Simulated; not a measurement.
# CH₆FGa: molecular dynamics (part 1 of 3)

CH₆FGa, computed with RHF/def2-SVP.

It belongs to a series of runs on one base structure; here: dynamics from the highest image of the converged band. Figures and captions count atoms from 1; the log counts them from 0 in places.

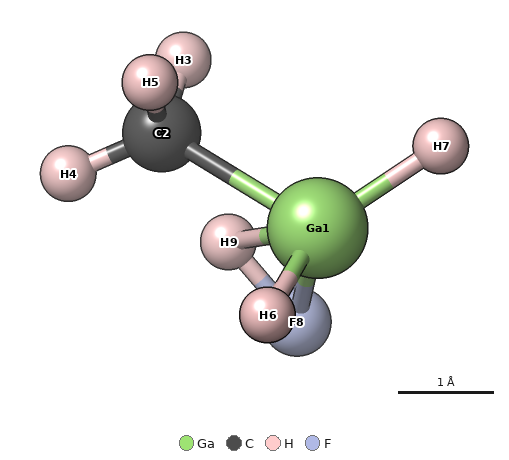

The input geometry (ball-and-stick view, seen at a tilt; atoms are numbered from 1 in the order of the input). Sticks mark near contacts.

Input file:
```yaml
crystal:
  periodic: [false, false, false]
  atoms:
    - { symbol: Ga, position_ang: [-0.033433, -0.189751, 0.060857] }
    - { symbol: C, position_ang: [-0.04138, -0.121103, 2.251175] }
    - { symbol: H, position_ang: [-0.992631, -0.128537, 2.785878] }
    - { symbol: H, position_ang: [0.749333, -0.497976, 2.90436] }
    - { symbol: H, position_ang: [0.211153, 0.937043, 2.09648] }
    - { symbol: H, position_ang: [1.400207, 0.023155, -0.513747] }
    - { symbol: H, position_ang: [-1.409147, 0.277248, -0.503708] }
    - { symbol: F, position_ang: [-0.188022, -2.101726, 0.665573] }
    - { symbol: H, position_ang: [-0.128379, -1.372653, 1.507633] }
basis:
  gaussian: { orbitals: def2-SVP }
hamiltonian:
  xc: hf
md:
  timestep: 0.5
  n_steps: 200
  ensemble: nve
  temperature: 300.0
  initial_velocities: maxwell_boltzmann
  seed: 8004
```

Run on 1 thread of Arm Neoverse V2, 24 GiB of memory available, shared host.

Command:
```bash
dft run input.yaml --threads 1 --pin off --max-ram 2048MiB --backend cpu --events-out ev --progress --plain --runs-dir out
```

The program's output:
```
Engine: dft, aarch64-unknown-linux-gnu
Functional definition: HF
  exchange = exact_x
  correlation = 0
973 factors; integrals over basis functions are off by at most 3.2e-4 eV
mean field evaluation 1: about -56152.3879 eV, gradient 2.9e1 eV
mean field evaluation 2: about -56152.4174 eV, gradient 2.9e1 eV
mean field evaluation 4: about -56154.3939 eV, gradient 2.7e0 eV
mean field evaluation 8: about -56154.4196 eV, gradient 1.1e-4 eV
mean field -56154.41958620 eV, -2063.6368569600 hartree, gradient 1.8e-5 eV, S^2 0.000000; 0 other end points of the search recorded, 0 dependent functions left out
the calculation of the forces begins
reference -56154.41958620 eV, -2063.6368569600 hartree; 26, 26 occupied and 64, 64 virtual orbitals, 973 factors
md step     0: t =     0.00 fs  T =   300.0 K  F+E_penalty+E_count = -56154.41958620 eV  E_kin = 0.271446 eV  conserved = -56154.14814020 eV  (32 SCF iters)
these checks for a lower state are left out or cut short: starts, cluster_reference, orbital_swaps, neighbouring_geometries, increment
973 factors; integrals over basis functions are off by at most 3.3e-4 eV
mean field evaluation 16: about -56154.4157 eV, gradient 2.2e-3 eV
mean field -56154.41573881 eV, -2063.6367155714 hartree, gradient 2.4e-5 eV, S^2 0.000000; 0 other end points of the search recorded, 0 dependent functions left out
the calculation of the forces begins
reference -56154.41573881 eV, -2063.6367155714 hartree; 26, 26 occupied and 64, 64 virtual orbitals, 973 factors
md step     1: t =     0.50 fs  T =   295.8 K  F+E_penalty+E_count = -56154.41573881 eV  E_kin = 0.267657 eV  conserved = -56154.14808204 eV  (33 SCF iters)
[... from here on the SCF iterations and repeated set-up lines of each step are left out, up to the last step ...]
md step     2: t =     1.00 fs  T =   284.2 K  F+E_penalty+E_count = -56154.40512526 eV  E_kin = 0.257177 eV  conserved = -56154.14794844 eV  (34 SCF iters)
md step     3: t =     1.50 fs  T =   267.5 K  F+E_penalty+E_count = -56154.38980694 eV  E_kin = 0.242028 eV  conserved = -56154.14777902 eV  (34 SCF iters)
md step     4: t =     2.00 fs  T =   248.5 K  F+E_penalty+E_count = -56154.37242896 eV  E_kin = 0.224813 eV  conserved = -56154.14761616 eV  (34 SCF iters)
md step     5: t =     2.50 fs  T =   229.9 K  F+E_penalty+E_count = -56154.35554988 eV  E_kin = 0.208055 eV  conserved = -56154.14749469 eV  (27 SCF iters)
md step     6: t =     3.00 fs  T =   214.0 K  F+E_penalty+E_count = -56154.34108653 eV  E_kin = 0.193651 eV  conserved = -56154.14743513 eV  (26 SCF iters)
md step     7: t =     3.50 fs  T =   201.7 K  F+E_penalty+E_count = -56154.32998358 eV  E_kin = 0.182542 eV  conserved = -56154.14744110 eV  (26 SCF iters)
md step     8: t =     4.00 fs  T =   193.0 K  F+E_penalty+E_count = -56154.32215461 eV  E_kin = 0.174655 eV  conserved = -56154.14749957 eV  (26 SCF iters)
md step     9: t =     4.50 fs  T =   186.9 K  F+E_penalty+E_count = -56154.31669099 eV  E_kin = 0.169107 eV  conserved = -56154.14758403 eV  (25 SCF iters)
md step    10: t =     5.00 fs  T =   181.9 K  F+E_penalty+E_count = -56154.31228616 eV  E_kin = 0.164626 eV  conserved = -56154.14766044 eV  (25 SCF iters)
md step    11: t =     5.50 fs  T =   176.9 K  F+E_penalty+E_count = -56154.30777247 eV  E_kin = 0.160075 eV  conserved = -56154.14769709 eV  (25 SCF iters)
md step    12: t =     6.00 fs  T =   171.2 K  F+E_penalty+E_count = -56154.30261227 eV  E_kin = 0.154936 eV  conserved = -56154.14767651 eV  (25 SCF iters)
md step    13: t =     6.50 fs  T =   165.3 K  F+E_penalty+E_count = -56154.29715685 eV  E_kin = 0.149551 eV  conserved = -56154.14760586 eV  (26 SCF iters)
md step    14: t =     7.00 fs  T =   160.3 K  F+E_penalty+E_count = -56154.29252372 eV  E_kin = 0.145006 eV  conserved = -56154.14751782 eV  (27 SCF iters)
md step    15: t =     7.50 fs  T =   157.6 K  F+E_penalty+E_count = -56154.29008412 eV  E_kin = 0.142626 eV  conserved = -56154.14745850 eV  (34 SCF iters)
md step    16: t =     8.00 fs  T =   158.4 K  F+E_penalty+E_count = -56154.29075640 eV  E_kin = 0.143292 eV  conserved = -56154.14746416 eV  (33 SCF iters)
md step    17: t =     8.50 fs  T =   162.4 K  F+E_penalty+E_count = -56154.29445747 eV  E_kin = 0.146917 eV  conserved = -56154.14754007 eV  (34 SCF iters)
md step    18: t =     9.00 fs  T =   168.4 K  F+E_penalty+E_count = -56154.30003101 eV  E_kin = 0.152376 eV  conserved = -56154.14765516 eV  (34 SCF iters)
md step    19: t =     9.50 fs  T =   174.6 K  F+E_penalty+E_count = -56154.30572758 eV  E_kin = 0.157970 eV  conserved = -56154.14775767 eV  (34 SCF iters)
md step    20: t =    10.00 fs  T =   179.3 K  F+E_penalty+E_count = -56154.31000169 eV  E_kin = 0.162199 eV  conserved = -56154.14780258 eV  (33 SCF iters)
md step    21: t =    10.50 fs  T =   181.7 K  F+E_penalty+E_count = -56154.31221741 eV  E_kin = 0.164443 eV  conserved = -56154.14777421 eV  (33 SCF iters)
md step    22: t =    11.00 fs  T =   182.6 K  F+E_penalty+E_count = -56154.31291869 eV  E_kin = 0.165226 eV  conserved = -56154.14769305 eV  (32 SCF iters)
md step    23: t =    11.50 fs  T =   183.4 K  F+E_penalty+E_count = -56154.31354831 eV  E_kin = 0.165942 eV  conserved = -56154.14760649 eV  (33 SCF iters)
md step    24: t =    12.00 fs  T =   185.9 K  F+E_penalty+E_count = -56154.31575092 eV  E_kin = 0.168182 eV  conserved = -56154.14756903 eV  (32 SCF iters)
md step    25: t =    12.50 fs  T =   191.2 K  F+E_penalty+E_count = -56154.32057410 eV  E_kin = 0.172961 eV  conserved = -56154.14761279 eV  (32 SCF iters)
md step    26: t =    13.00 fs  T =   199.2 K  F+E_penalty+E_count = -56154.32798810 eV  E_kin = 0.180266 eV  conserved = -56154.14772215 eV  (32 SCF iters)
md step    27: t =    13.50 fs  T =   209.2 K  F+E_penalty+E_count = -56154.33711289 eV  E_kin = 0.189293 eV  conserved = -56154.14782008 eV  (33 SCF iters)
md step    28: t =    14.00 fs  T =   220.5 K  F+E_penalty+E_count = -56154.34729684 eV  E_kin = 0.199497 eV  conserved = -56154.14779992 eV  (33 SCF iters)
md step    29: t =    14.50 fs  T =   234.2 K  F+E_penalty+E_count = -56154.35953266 eV  E_kin = 0.211914 eV  conserved = -56154.14761888 eV  (32 SCF iters)
md step    30: t =    15.00 fs  T =   253.6 K  F+E_penalty+E_count = -56154.37687738 eV  E_kin = 0.229483 eV  conserved = -56154.14739460 eV  (32 SCF iters)
md step    31: t =    15.50 fs  T =   282.1 K  F+E_penalty+E_count = -56154.40261661 eV  E_kin = 0.255248 eV  conserved = -56154.14736889 eV  (32 SCF iters)
md step    32: t =    16.00 fs  T =   319.6 K  F+E_penalty+E_count = -56154.43686195 eV  E_kin = 0.289175 eV  conserved = -56154.14768676 eV  (32 SCF iters)
md step    33: t =    16.50 fs  T =   360.8 K  F+E_penalty+E_count = -56154.47468370 eV  E_kin = 0.326473 eV  conserved = -56154.14821088 eV  (32 SCF iters)
md step    34: t =    17.00 fs  T =   397.4 K  F+E_penalty+E_count = -56154.50823639 eV  E_kin = 0.359617 eV  conserved = -56154.14861938 eV  (33 SCF iters)
md step    35: t =    17.50 fs  T =   423.0 K  F+E_penalty+E_count = -56154.53146002 eV  E_kin = 0.382781 eV  conserved = -56154.14867944 eV  (32 SCF iters)
md step    36: t =    18.00 fs  T =   436.7 K  F+E_penalty+E_count = -56154.54354159 eV  E_kin = 0.395151 eV  conserved = -56154.14839043 eV  (31 SCF iters)
md step    37: t =    18.50 fs  T =   443.3 K  F+E_penalty+E_count = -56154.54902192 eV  E_kin = 0.401106 eV  conserved = -56154.14791571 eV  (31 SCF iters)
md step    38: t =    19.00 fs  T =   450.9 K  F+E_penalty+E_count = -56154.55539288 eV  E_kin = 0.407946 eV  conserved = -56154.14744690 eV  (33 SCF iters)
md step    39: t =    19.50 fs  T =   467.5 K  F+E_penalty+E_count = -56154.57013343 eV  E_kin = 0.423007 eV  conserved = -56154.14712611 eV  (33 SCF iters)
md step    40: t =    20.00 fs  T =   498.9 K  F+E_penalty+E_count = -56154.59841454 eV  E_kin = 0.451373 eV  conserved = -56154.14704157 eV  (33 SCF iters)
md step    41: t =    20.50 fs  T =   546.4 K  F+E_penalty+E_count = -56154.64164752 eV  E_kin = 0.494401 eV  conserved = -56154.14724604 eV  (33 SCF iters)
md step    42: t =    21.00 fs  T =   606.6 K  F+E_penalty+E_count = -56154.69663480 eV  E_kin = 0.548873 eV  conserved = -56154.14776223 eV  (34 SCF iters)
md step    43: t =    21.50 fs  T =   670.7 K  F+E_penalty+E_count = -56154.75538419 eV  E_kin = 0.606865 eV  conserved = -56154.14851887 eV  (31 SCF iters)
md step    44: t =    22.00 fs  T =   726.4 K  F+E_penalty+E_count = -56154.80650989 eV  E_kin = 0.657264 eV  conserved = -56154.14924541 eV  (31 SCF iters)
md step    45: t =    22.50 fs  T =   762.8 K  F+E_penalty+E_count = -56154.83964554 eV  E_kin = 0.690196 eV  conserved = -56154.14944923 eV  (31 SCF iters)
md step    46: t =    23.00 fs  T =   778.2 K  F+E_penalty+E_count = -56154.85283872 eV  E_kin = 0.704136 eV  conserved = -56154.14870295 eV  (31 SCF iters)
md step    47: t =    23.50 fs  T =   785.7 K  F+E_penalty+E_count = -56154.85816976 eV  E_kin = 0.710873 eV  conserved = -56154.14729708 eV  (31 SCF iters)
md step    48: t =    24.00 fs  T =   807.0 K  F+E_penalty+E_count = -56154.87660252 eV  E_kin = 0.730172 eV  conserved = -56154.14643052 eV  (31 SCF iters)
md step    49: t =    24.50 fs  T =   855.0 K  F+E_penalty+E_count = -56154.92063577 eV  E_kin = 0.773588 eV  conserved = -56154.14704762 eV  (31 SCF iters)
md step    50: t =    25.00 fs  T =   920.3 K  F+E_penalty+E_count = -56154.98129230 eV  E_kin = 0.832692 eV  conserved = -56154.14860043 eV  (31 SCF iters)
md step    51: t =    25.50 fs  T =   979.3 K  F+E_penalty+E_count = -56155.03579812 eV  E_kin = 0.886056 eV  conserved = -56154.14974223 eV  (31 SCF iters)
md step    52: t =    26.00 fs  T =  1013.5 K  F+E_penalty+E_count = -56155.06680819 eV  E_kin = 0.917004 eV  conserved = -56154.14980443 eV  (31 SCF iters)
md step    53: t =    26.50 fs  T =  1021.0 K  F+E_penalty+E_count = -56155.07285234 eV  E_kin = 0.923800 eV  conserved = -56154.14905242 eV  (31 SCF iters)
md step    54: t =    27.00 fs  T =  1013.6 K  F+E_penalty+E_count = -56155.06517665 eV  E_kin = 0.917111 eV  conserved = -56154.14806553 eV  (31 SCF iters)
md step    55: t =    27.50 fs  T =  1007.8 K  F+E_penalty+E_count = -56155.05912516 eV  E_kin = 0.911835 eV  conserved = -56154.14729030 eV  (31 SCF iters)
md step    56: t =    28.00 fs  T =  1016.7 K  F+E_penalty+E_count = -56155.06693970 eV  E_kin = 0.919969 eV  conserved = -56154.14697022 eV  (31 SCF iters)
md step    57: t =    28.50 fs  T =  1046.0 K  F+E_penalty+E_count = -56155.09361444 eV  E_kin = 0.946408 eV  conserved = -56154.14720688 eV  (31 SCF iters)
md step    58: t =    29.00 fs  T =  1091.1 K  F+E_penalty+E_count = -56155.13520445 eV  E_kin = 0.987228 eV  conserved = -56154.14797612 eV  (31 SCF iters)
md step    59: t =    29.50 fs  T =  1138.8 K  F+E_penalty+E_count = -56155.17943616 eV  E_kin = 1.030381 eV  conserved = -56154.14905496 eV  (30 SCF iters)
md step    60: t =    30.00 fs  T =  1171.2 K  F+E_penalty+E_count = -56155.20963342 eV  E_kin = 1.059705 eV  conserved = -56154.14992825 eV  (30 SCF iters)
md step    61: t =    30.50 fs  T =  1174.9 K  F+E_penalty+E_count = -56155.21297571 eV  E_kin = 1.063074 eV  conserved = -56154.14990141 eV  (30 SCF iters)
md step    62: t =    31.00 fs  T =  1151.6 K  F+E_penalty+E_count = -56155.19070711 eV  E_kin = 1.042012 eV  conserved = -56154.14869518 eV  (30 SCF iters)
md step    63: t =    31.50 fs  T =  1120.8 K  F+E_penalty+E_count = -56155.16126679 eV  E_kin = 1.014095 eV  conserved = -56154.14717207 eV  (30 SCF iters)
md step    64: t =    32.00 fs  T =  1105.4 K  F+E_penalty+E_count = -56155.14702081 eV  E_kin = 1.000183 eV  conserved = -56154.14683807 eV  (30 SCF iters)
md step    65: t =    32.50 fs  T =  1110.6 K  F+E_penalty+E_count = -56155.15295008 eV  E_kin = 1.004920 eV  conserved = -56154.14802971 eV  (33 SCF iters)
md step    66: t =    33.00 fs  T =  1119.0 K  F+E_penalty+E_count = -56155.16198371 eV  E_kin = 1.012525 eV  conserved = -56154.14945852 eV  (30 SCF iters)
md step    67: t =    33.50 fs  T =  1108.6 K  F+E_penalty+E_count = -56155.15294525 eV  E_kin = 1.003048 eV  conserved = -56154.14989686 eV  (30 SCF iters)
md step    68: t =    34.00 fs  T =  1071.4 K  F+E_penalty+E_count = -56155.11866448 eV  E_kin = 0.969388 eV  conserved = -56154.14927639 eV  (30 SCF iters)
md step    69: t =    34.50 fs  T =  1016.6 K  F+E_penalty+E_count = -56155.06804153 eV  E_kin = 0.919818 eV  conserved = -56154.14822382 eV  (30 SCF iters)
md step    70: t =    35.00 fs  T =   961.4 K  F+E_penalty+E_count = -56155.01720660 eV  E_kin = 0.869875 eV  conserved = -56154.14733169 eV  (30 SCF iters)
md step    71: t =    35.50 fs  T =   921.0 K  F+E_penalty+E_count = -56154.98023559 eV  E_kin = 0.833316 eV  conserved = -56154.14691949 eV  (31 SCF iters)
md step    72: t =    36.00 fs  T =   902.6 K  F+E_penalty+E_count = -56154.96375054 eV  E_kin = 0.816664 eV  conserved = -56154.14708655 eV  (31 SCF iters)
md step    73: t =    36.50 fs  T =   903.3 K  F+E_penalty+E_count = -56154.96510093 eV  E_kin = 0.817313 eV  conserved = -56154.14778782 eV  (32 SCF iters)
md step    74: t =    37.00 fs  T =   911.0 K  F+E_penalty+E_count = -56154.97315449 eV  E_kin = 0.824335 eV  conserved = -56154.14881950 eV  (31 SCF iters)
md step    75: t =    37.50 fs  T =   908.7 K  F+E_penalty+E_count = -56154.97190686 eV  E_kin = 0.822178 eV  conserved = -56154.14972928 eV  (31 SCF iters)
md step    76: t =    38.00 fs  T =   882.1 K  F+E_penalty+E_count = -56154.94793728 eV  E_kin = 0.798102 eV  conserved = -56154.14983540 eV  (31 SCF iters)
md step    77: t =    38.50 fs  T =   831.1 K  F+E_penalty+E_count = -56154.90070693 eV  E_kin = 0.752023 eV  conserved = -56154.14868365 eV  (31 SCF iters)
md step    78: t =    39.00 fs  T =   775.3 K  F+E_penalty+E_count = -56154.84834585 eV  E_kin = 0.701462 eV  conserved = -56154.14688335 eV  (32 SCF iters)
md step    79: t =    39.50 fs  T =   742.2 K  F+E_penalty+E_count = -56154.81762466 eV  E_kin = 0.671562 eV  conserved = -56154.14606308 eV  (36 SCF iters)
md step    80: t =    40.00 fs  T =   744.2 K  F+E_penalty+E_count = -56154.82044167 eV  E_kin = 0.673344 eV  conserved = -56154.14709731 eV  (35 SCF iters)
md step    81: t =    40.50 fs  T =   765.7 K  F+E_penalty+E_count = -56154.84169895 eV  E_kin = 0.692787 eV  conserved = -56154.14891234 eV  (36 SCF iters)
md step    82: t =    41.00 fs  T =   778.4 K  F+E_penalty+E_count = -56154.85426485 eV  E_kin = 0.704345 eV  conserved = -56154.14991991 eV  (34 SCF iters)
md step    83: t =    41.50 fs  T =   765.2 K  F+E_penalty+E_count = -56154.84205378 eV  E_kin = 0.692395 eV  conserved = -56154.14965911 eV  (34 SCF iters)
md step    84: t =    42.00 fs  T =   728.7 K  F+E_penalty+E_count = -56154.80798576 eV  E_kin = 0.659336 eV  conserved = -56154.14864951 eV  (36 SCF iters)
md step    85: t =    42.50 fs  T =   684.7 K  F+E_penalty+E_count = -56154.76708995 eV  E_kin = 0.619520 eV  conserved = -56154.14757025 eV  (32 SCF iters)
md step    86: t =    43.00 fs  T =   651.3 K  F+E_penalty+E_count = -56154.73616044 eV  E_kin = 0.589304 eV  conserved = -56154.14685660 eV  (34 SCF iters)
md step    87: t =    43.50 fs  T =   640.8 K  F+E_penalty+E_count = -56154.72650792 eV  E_kin = 0.579796 eV  conserved = -56154.14671236 eV  (33 SCF iters)
md step    88: t =    44.00 fs  T =   655.6 K  F+E_penalty+E_count = -56154.74040225 eV  E_kin = 0.593220 eV  conserved = -56154.14718246 eV  (32 SCF iters)
md step    89: t =    44.50 fs  T =   687.7 K  F+E_penalty+E_count = -56154.77036464 eV  E_kin = 0.622222 eV  conserved = -56154.14814254 eV  (32 SCF iters)
md step    90: t =    45.00 fs  T =   720.9 K  F+E_penalty+E_count = -56154.80149340 eV  E_kin = 0.652295 eV  conserved = -56154.14919792 eV  (33 SCF iters)
md step    91: t =    45.50 fs  T =   738.8 K  F+E_penalty+E_count = -56154.81809599 eV  E_kin = 0.668446 eV  conserved = -56154.14965031 eV  (33 SCF iters)
md step    92: t =    46.00 fs  T =   735.6 K  F+E_penalty+E_count = -56154.81442605 eV  E_kin = 0.665544 eV  conserved = -56154.14888212 eV  (32 SCF iters)
md step    93: t =    46.50 fs  T =   724.8 K  F+E_penalty+E_count = -56154.80305602 eV  E_kin = 0.655816 eV  conserved = -56154.14723998 eV  (32 SCF iters)
md step    94: t =    47.00 fs  T =   731.9 K  F+E_penalty+E_count = -56154.80852728 eV  E_kin = 0.662246 eV  conserved = -56154.14628113 eV  (32 SCF iters)
md step    95: t =    47.50 fs  T =   770.9 K  F+E_penalty+E_count = -56154.84468319 eV  E_kin = 0.697564 eV  conserved = -56154.14711935 eV  (33 SCF iters)
md step    96: t =    48.00 fs  T =   829.3 K  F+E_penalty+E_count = -56154.89920411 eV  E_kin = 0.750328 eV  conserved = -56154.14887642 eV  (31 SCF iters)
md step    97: t =    48.50 fs  T =   879.6 K  F+E_penalty+E_count = -56154.94580129 eV  E_kin = 0.795907 eV  conserved = -56154.14989419 eV  (31 SCF iters)
md step    98: t =    49.00 fs  T =   904.6 K  F+E_penalty+E_count = -56154.96810270 eV  E_kin = 0.818488 eV  conserved = -56154.14961489 eV  (32 SCF iters)
md step    99: t =    49.50 fs  T =   906.7 K  F+E_penalty+E_count = -56154.96901402 eV  E_kin = 0.820422 eV  conserved = -56154.14859240 eV  (32 SCF iters)
md step   100: t =    50.00 fs  T =   901.7 K  F+E_penalty+E_count = -56154.96348788 eV  E_kin = 0.815911 eV  conserved = -56154.14757681 eV  (33 SCF iters)
md step   101: t =    50.50 fs  T =   906.4 K  F+E_penalty+E_count = -56154.96716445 eV  E_kin = 0.820140 eV  conserved = -56154.14702485 eV  (33 SCF iters)
md step   102: t =    51.00 fs  T =   930.3 K  F+E_penalty+E_count = -56154.98883838 eV  E_kin = 0.841749 eV  conserved = -56154.14708940 eV  (33 SCF iters)
md step   103: t =    51.50 fs  T =   972.4 K  F+E_penalty+E_count = -56155.02762658 eV  E_kin = 0.879889 eV  conserved = -56154.14773710 eV  (33 SCF iters)
md step   104: t =    52.00 fs  T =  1021.9 K  F+E_penalty+E_count = -56155.07339089 eV  E_kin = 0.924601 eV  conserved = -56154.14879007 eV  (32 SCF iters)
md step   105: t =    52.50 fs  T =  1061.0 K  F+E_penalty+E_count = -56155.10989495 eV  E_kin = 0.960053 eV  conserved = -56154.14984190 eV  (33 SCF iters)
md step   106: t =    53.00 fs  T =  1073.6 K  F+E_penalty+E_count = -56155.12165194 eV  E_kin = 0.971440 eV  conserved = -56154.15021219 eV  (33 SCF iters)
```

Run time: the run behind this (9 atoms in its input) took 5.2 min on one thread of Arm Neoverse V2. The machine was shared, so the time is rough. The program was a development build.
